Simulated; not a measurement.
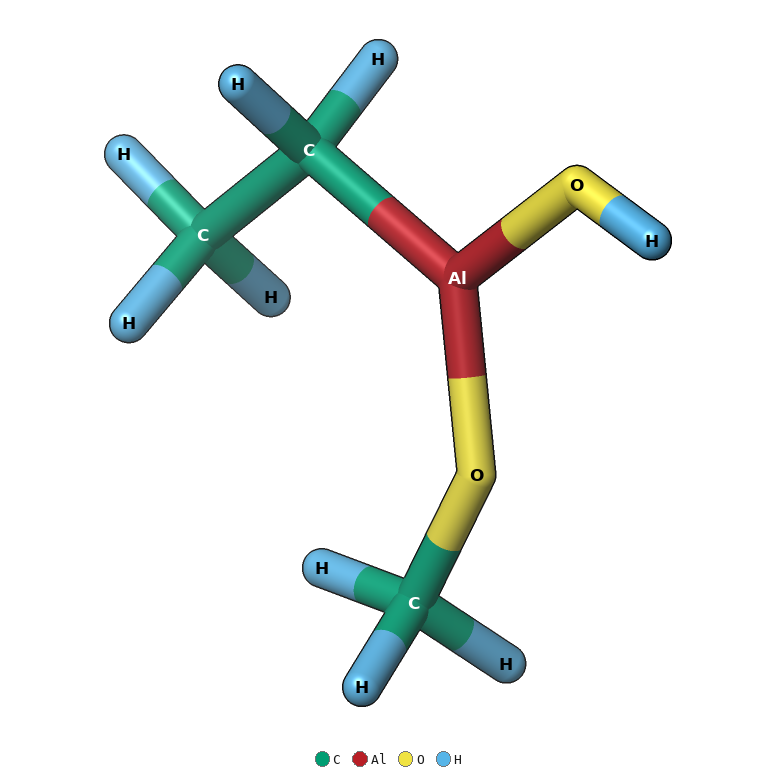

The structure as it stands in the input.

Input:

```yaml
crystal:
  periodic: [false, false, false]
  atoms:
    - {symbol: C, position_ang: [-0.071123, -1.459018, 1.308924]}
    - {symbol: C, position_ang: [0.921338, -1.337047, 0.153382]}
    - {symbol: Al, position_ang: [0.760057, 0.228571, -0.996134]}
    - {symbol: O, position_ang: [1.856683, 0.384664, -2.280411]}
    - {symbol: O, position_ang: [-0.386777, 1.451178, -0.819972]}
    - {symbol: C, position_ang: [-1.455319, 1.814614, -0.004565]}
    - {symbol: H, position_ang: [0.094640, -2.367678, 1.895488]}
    - {symbol: H, position_ang: [-1.105197, -1.490592, 0.955242]}
    - {symbol: H, position_ang: [0.002788, -0.614467, 1.999343]}
    - {symbol: H, position_ang: [1.950371, -1.352201, 0.533634]}
    - {symbol: H, position_ang: [0.858949, -2.219619, -0.495467]}
    - {symbol: H, position_ang: [1.831712, 1.128278, -2.880483]}
    - {symbol: H, position_ang: [-1.270916, 2.795158, 0.448414]}
    - {symbol: H, position_ang: [-2.375718, 1.889332, -0.594530]}
    - {symbol: H, position_ang: [-1.633188, 1.097928, 0.806436]}
basis:
  gaussian: {orbitals: "6-31G*"}
hamiltonian: {xc: {name: PBE}}
md: {timestep: 1 fs, n_steps: 30, ensemble: nvt_langevin, temperature: 300, initial_velocities: maxwell_boltzmann, friction: 0.01, seed: 787}
```

It was started with:

```sh
dft run in.yaml --threads 2 --pin off --events-out ev --progress --plain --max-ram 32768MiB --backend cpu
```

What the program printed (its end):

```
mean field -13937.68366770 eV, -512.2004274865 hartree, gradient 2.6e-5 eV, S^2 0.000000; 1 other end points of the search recorded, 0 dependent functions left out
the calculation of the forces begins
reference -13937.68371081 eV, -512.2004290711 hartree; 28, 28 occupied and 84, 84 virtual orbitals, 1379 factors
md step    30: t =    30.00 fs  T =   187.0 K  F+E_penalty+E_count = -13937.68366770 eV  E_kin = 0.362612 eV  (31 SCF iters)
Total energy: -13937.68371081 eV, -512.2004290711 hartree
Atom 0 at    -0.085205    -1.511333     1.196298 Å, force    -0.285798     1.062691    -0.994587 eV/Å
Atom 1 at     0.990218    -1.380593     0.112293 Å, force     0.894927    -0.531209    -0.114055 eV/Å
Atom 2 at     0.767030     0.253402    -0.962637 Å, force    -0.070131     0.696527    -0.339794 eV/Å
Atom 3 at     1.913571     0.502564    -2.244869 Å, force    -0.128266     0.081268    -0.140417 eV/Å
Atom 4 at    -0.497232     1.447111    -0.782024 Å, force     0.358090    -0.169854    -0.171587 eV/Å
Atom 5 at    -1.569135     1.937082    -0.021330 Å, force    -0.784051    -1.386633     0.202578 eV/Å
Atom 6 at     0.123106    -2.390756     1.758341 Å, force    -0.070146    -0.993378     1.090985 eV/Å
Atom 7 at    -1.068370    -1.601202     0.723509 Å, force    -0.418139    -0.153077     0.081055 eV/Å
Atom 8 at    -0.130436    -0.603620     1.837909 Å, force     0.119278    -0.404799     0.054141 eV/Å
Atom 9 at     1.977343    -1.473802     0.650186 Å, force    -0.304408     0.422780    -0.626812 eV/Å
Atom 10 at     1.010687    -2.267199    -0.603817 Å, force    -0.248313     0.672788     0.610458 eV/Å
Atom 11 at     1.880614     1.156218    -2.976616 Å, force    -0.186095    -0.232715     0.543943 eV/Å
Atom 12 at    -1.402181     2.907174     0.392972 Å, force     0.708313     1.417494     0.215026 eV/Å
Atom 13 at    -2.521026     2.051813    -0.617510 Å, force     0.562858    -0.430107     0.173078 eV/Å
Atom 14 at    -1.771858     1.316719     0.896492 Å, force    -0.148119    -0.051773    -0.584013 eV/Å
Dipole moment:    -0.198347     0.039916     0.114565 e Å
```

Self-consistency was reached.

Timing: the run behind this (15 atoms in its input) took 58 s of wall time on 2 threads of AMD EPYC 7R13. The host was shared, and the program was a development build.
